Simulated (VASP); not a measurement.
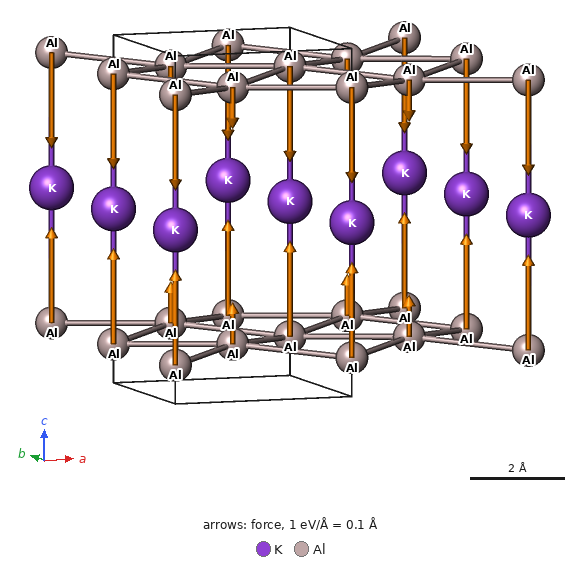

Starting geometry of solid KAl4 (a generated structure, set up in P4/mmm) with the computed forces as orange arrows. Style: ball-and-stick. Shown: the cell of the calculation, repeated 2 × 2 × 1 with one cell outlined, slightly off an axis.

The run lets cell and atoms move.

Method: Kohn-Sham DFT of a periodic cell, PBE, VASP PAW PBE potentials, recommended in VASP 6.6.1.

Input file:
```
PREC     = Accurate       # precision mode
ENCUT    = 600            # plane-wave cutoff, eV
EDIFF    = 1E-6           # SCF threshold, eV
ISMEAR   = 0              # smearing method
SIGMA    = 0.1            # smearing width, eV
LREAL    = F              # projectors in reciprocal space
LASPH    = T              # aspherical terms in the spheres
NELM     = 60             # most SCF steps
ALGO     = Fast           # electronic algorithm
ISIF     = 3              # what is computed and relaxed
LWAVE    = F              # write WAVECAR
LCHARG   = F              # write CHGCAR
GGA      = PE             # functional
IBRION   = 2              # ionic algorithm
NSW      = 90             # ionic steps
EDIFFG   = -0.04          # ionic threshold
```

Run as
```bash
cat potpaw_PBE.64/K_sv/POTCAR potpaw_PBE.64/Al/POTCAR > POTCAR
mpirun -np 1 vasp_std > vasp.out
```

Is this structure relaxed? If not, where do the atoms go?

Answer. It isn't relaxed: the largest force vector, on Al atoms, is 20.84 eV/Å. The atoms end up moving mostly along the starting forces (cosine between the two patterns 0.95). Over 18 geometry steps the energy falls by 9.221 eV per cell of the calculation. The largest force component goes from 21 to 0.016 eV/Å. Pressure: 24.93 GPa at the start and −0.06 GPa at the end. The largest moves relative to the cell, 0.29 Å, are those of Al atoms. K stays in place. The volume changes by +9.8 %, with a = b 4.014 → 3.802 Å (−5.3 %), c 7.522 → 9.206 Å (+22.4 %). Near-neighbour distances that change, for instance: Al–Al 1.968 → 2.939 Å, Al–Al 1.675 → 2.630 Å, Al–K 2.923 → 3.288 Å, Al–Al 2.842 → 2.693 Å. The space group stays P4/mmm (No. 123).

Limits of the set-up: the k-point mesh may be coarse for a cell with partly filled bands.

Time and hardware: the PBE cell relaxation behind this (5 atoms in its input) needed 12 min of wall time on one MPI rank of Intel Xeon Platinum 8375C (Ice Lake). The host was shared with other jobs.
